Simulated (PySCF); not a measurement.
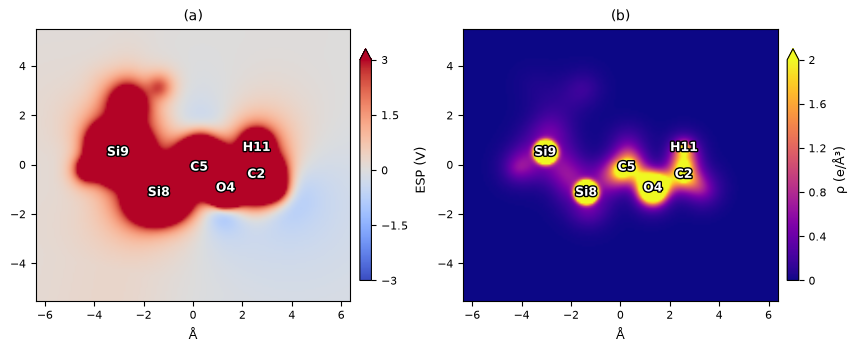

C2H8F4OSi3. (a) molecular electrostatic potential; (b) electron density on the plane of atoms C5, Si8 and Si9.

Geometry: GFN2-xTB.

Computed with PBE0/pcSseg-1, SCF density, gas phase, non-relativistic in PySCF.

```xyz
18

F    -2.9678   -0.5164    2.6694
C    -2.8309   -0.0559    1.4149
F    -4.0526   -0.1303    0.8579
O    -1.9569   -0.8539    0.7279
C    -0.8875   -0.2571    0.1306
F    -0.1677    0.4525    1.0615
F    -1.3184    0.7230   -0.7291
Si    0.2048   -1.5955   -0.7573
Si    1.8013   -0.3485   -1.8946
Si    2.5455    1.5969   -0.8451
H    -2.5312    1.0034    1.4601
H    -0.8129   -2.3729   -1.4666
H     0.6315   -2.4043    0.3872
H     1.2606   -0.0630   -3.2362
H     2.9047   -1.2864   -2.1685
H     3.5568    2.2878   -1.6516
H     1.4535    2.5421   -0.6200
H     3.1584    1.2848    0.4479
```

Q: What does the map show?

A:
- The section cuts through C, O, Si and H sites.
- C–O (1.36 Å): ρ at the midpoint is about 2.3 e/Å³, with its minimum of 2 e/Å³ about 0.5 Å from C.
- C–Si (1.94 Å): the density is about 0.91 e/Å³ at the midpoint.
- Si–Si (2.32 Å): ρ is about 0.65 e/Å³ halfway.
- C–H (1.10 Å): ρ at the midpoint is about 2.2 e/Å³.
- Outside the dense part of the molecule the potential is most negative (−0.8 V) near O4.

The PBE0/pcSseg-1 NMR shielding run behind this (18 atoms in its input) took 2 min of wall time on one thread of Arm Neoverse N1, with a peak memory of 1 GiB. The host was shared with other jobs, which can slow a run.
